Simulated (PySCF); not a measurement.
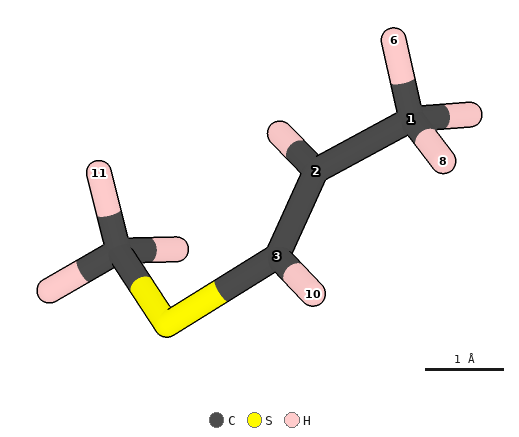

**Figure 1.** The input geometry (stick view, seen at a tilt; atoms are numbered from 1 in the order of the input). Bond lengths as drawn: C–C 1.32 to 1.49 Å, C–H 1.08 to 1.09 Å and C–S 1.75 to 1.81 Å.

C4H8S: NMR shielding calculation

C4H8S, computed with GIAO PBE0/pcSseg-1 NMR shielding, non-relativistic, gas phase (PySCF 2.14.0).

The geometry comes from this level: GFN2-xTB. Figures and captions count atoms from 1; the log counts them from 0 in places.

## Log
```
coarse grid: 10928 points
cycle   1  E = -554.9722671462  dE =  4.152e-01  |g| = 3.269e-01  |ddm| = 3.196e+00
cycle   2  E = -554.9701796387  dE =  2.088e-03  |g| = 3.468e-01  |ddm| = 6.074e-01
cycle   3  E = -555.0008933629  dE = -3.071e-02  |g| = 6.735e-02  |ddm| = 3.492e-01
cycle   4  E = -555.0020330299  dE = -1.140e-03  |g| = 2.711e-02  |ddm| = 1.069e-01
cycle   5  E = -555.0022069638  dE = -1.739e-04  |g| = 7.488e-03  |ddm| = 2.671e-02
cycle   6  E = -555.0022204943  dE = -1.353e-05  |g| = 2.203e-03  |ddm| = 1.013e-02
cycle   7  E = -555.0022215525  dE = -1.058e-06  |g| = 4.808e-04  |ddm| = 2.073e-03
final grid: 99560 points
cycle   8  E = -555.0358460325  dE = -3.242e-05  |g| = 9.203e-03  |ddm| = 3.206e-02
cycle   9  E = -555.0358321554  dE =  1.388e-05  |g| = 1.169e-02  |ddm| = 1.775e-02
cycle  10  E = -555.0358670102  dE = -3.485e-05  |g| = 1.246e-03  |ddm| = 1.175e-02
cycle  11  E = -555.0358674168  dE = -4.067e-07  |g| = 3.086e-04  |ddm| = 1.476e-03
cycle  12  E = -555.0358674386  dE = -2.177e-08  |g| = 9.739e-05  |ddm| = 3.486e-04
cycle  13  E = -555.0358674408  dE = -2.181e-09  |g| = 2.874e-05  |ddm| = 1.184e-04
cycle  14  E = -555.0358674410  dE = -2.015e-10  |g| = 5.859e-06  |ddm| = 2.980e-05
```

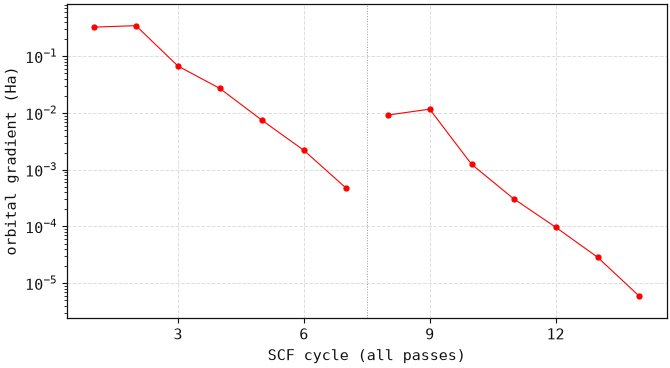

**Figure 2.** Convergence of the self-consistent field: orbital gradient against the SCF cycle. The dotted line marks the change from a coarse to the final integration grid. The first 7 cycles use a coarse grid, the final grid takes over at cycle 8, and the field converges after 14 cycles in all.

```
converged SCF energy = -555.0358674410

GIAO shielding tensors (ppm)
atom      isotropic    diamagn.    paramagn.     s11        s22        s33       span
  0 C      164.271     246.227     -81.956    149.757    156.538    186.517     36.760
  1 C       64.966     257.077    -192.111    -39.366     65.021    169.243    208.609
  2 C       53.057     258.215    -205.158    -48.612     71.732    136.050    184.662
  3 S      497.058    1056.164    -559.106    338.429    455.528    697.218    358.789
  4 C      169.237     252.080     -82.843    159.951    164.786    182.975     23.023
  5 H       29.689      28.219       1.470     25.543     27.580     35.944     10.401
  6 H       29.691      28.648       1.042     25.547     27.588     35.938     10.391
  7 H       29.854      29.233       0.621     26.133     29.259     34.169      8.035
  8 H       26.671      34.995      -8.324     23.202     24.489     32.324      9.122
  9 H       25.630      32.111      -6.481     22.740     25.179     28.972      6.232
 10 H       29.569      31.136      -1.567     25.129     27.058     36.520     11.391
 11 H       29.570      31.589      -2.019     25.126     27.060     36.525     11.399
 12 H       29.623      28.574       1.049     24.790     26.823     37.256     12.466
```

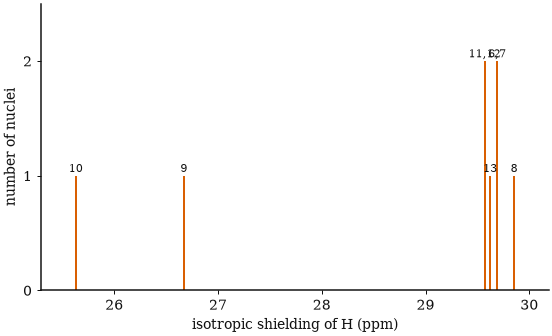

**Figure 3.** Isotropic shieldings of the hydrogen nuclei in this fixed geometry, labelled by atom number; shielding grows to the right, so chemical shift grows to the left. The least shielded is H10 (25.6 ppm), the most shielded H8 (29.9 ppm).

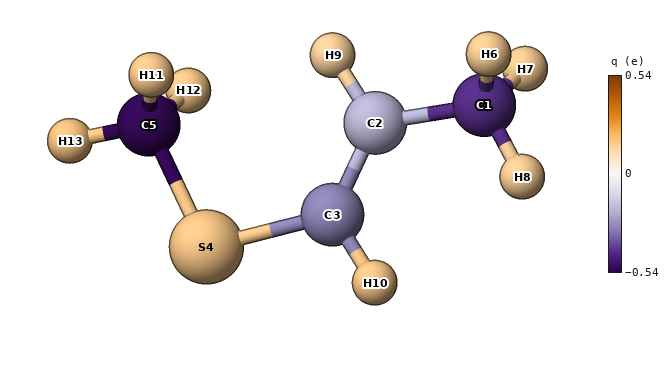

**Figure 4.** IAO charges, as the colour of each atom (ball-and-stick view, seen at a tilt; atoms are numbered from 1 in the order of the input). By element: C −0.51 to −0.18, S +0.16 and H +0.14 to +0.17 e.

This output came from the following input.

## Input
```
{"job": {"kind": "nmr", "xc": "PBE0", "basis": "pcSseg-1"}, "charge": 0, "multiplicity": 1}
C     -2.170004     0.427949    -0.343458
C     -0.701211     0.172110    -0.255897
C     -0.167750    -1.035348    -0.361741
S      1.523510    -1.483943    -0.281665
C      2.367815     0.100575    -0.019040
H     -2.384845     1.105394    -1.170017
H     -2.524683     0.901086     0.572341
H     -2.718527    -0.497911    -0.495859
H     -0.088086     1.046993    -0.097327
H     -0.774571    -1.913986    -0.519774
H      2.174035     0.762133    -0.858304
H      2.032635     0.543185     0.914264
H      3.427292    -0.127751     0.037501
```

The first line tells a small driver script what to run in PySCF; the rest is the geometry in Å.

Command:
```bash
OMP_NUM_THREADS=1 python <driver script> task.json out
```

## Results in brief

| quantity | value |
| --- | --- |
| outcome | converged |
| total energy | −555.035867 hartree |
| HOMO | −5.96 eV |
| LUMO | 0.61 eV |
| dipole moment | 1.53 D |
| isotropic shielding, C | 53.1 to 169.2 ppm |
| isotropic shielding, S | 497.1 ppm |
| isotropic shielding, H | 25.6 to 29.9 ppm |
| hardware | 1 CPU thread, shared host |
| wall time | 8.2 s |
| peak memory | 0.62 GiB |

Hardware: one thread of Arm Neoverse V2. The machine was shared with other jobs.
